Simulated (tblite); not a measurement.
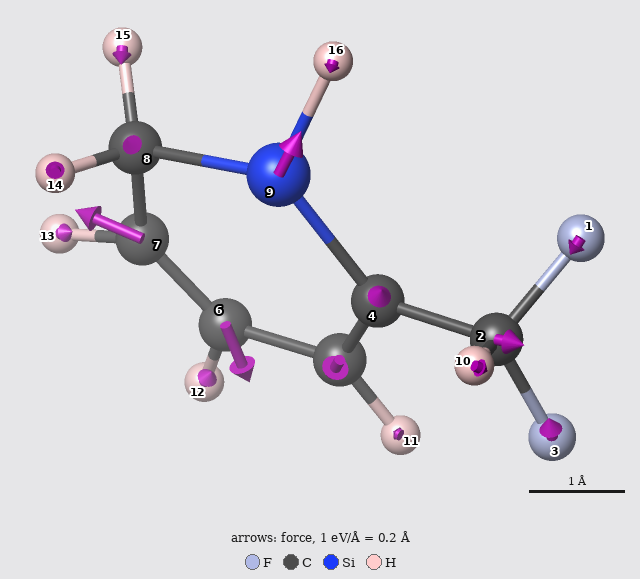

Starting geometry of C₆H₇F₂Si (charge +1) with the computed forces as purple arrows. A ball-and-stick model, seen from a free direction.

The calculation used tblite, GFN2-xTB geometry optimisation, gas phase. 

Question: What follows when this structure is relaxed?

Answer: It isn't relaxed: the largest force vector, on C atoms, is 4.06 eV/Å. The final displacements have little in common with the starting forces (cosine between the two patterns 0.21). The largest move after the best rigid fit is that of an F atom, 1.67 Å. By element the largest moves are F 1.67 Å, H 1.32 Å, Si 0.30 Å, C 0.29 Å. Among the contacts that change: C–C 1.294 → 1.344 Å, C–H 1.125 → 1.081 Å, C–C 1.315 → 1.359 Å, C–C 1.467 → 1.509 Å. Bond angles that change, for instance: C–Si–H 116.4° → 128.8°, C–C–Si 106.3° → 114.7°, Si–C–H 103.3° → 111.4°. Among other motions, torsion angles change about C–C by about 85°. The energy falls by 22.4 kcal/mol in 109 geometry steps.

Run time: the GFN2-xTB geometry optimisation behind this (16 atoms in its input) took 0.84 s on one thread of Arm Neoverse V1, with a peak memory of 0.18 GiB. The host was shared, so the time is rough.
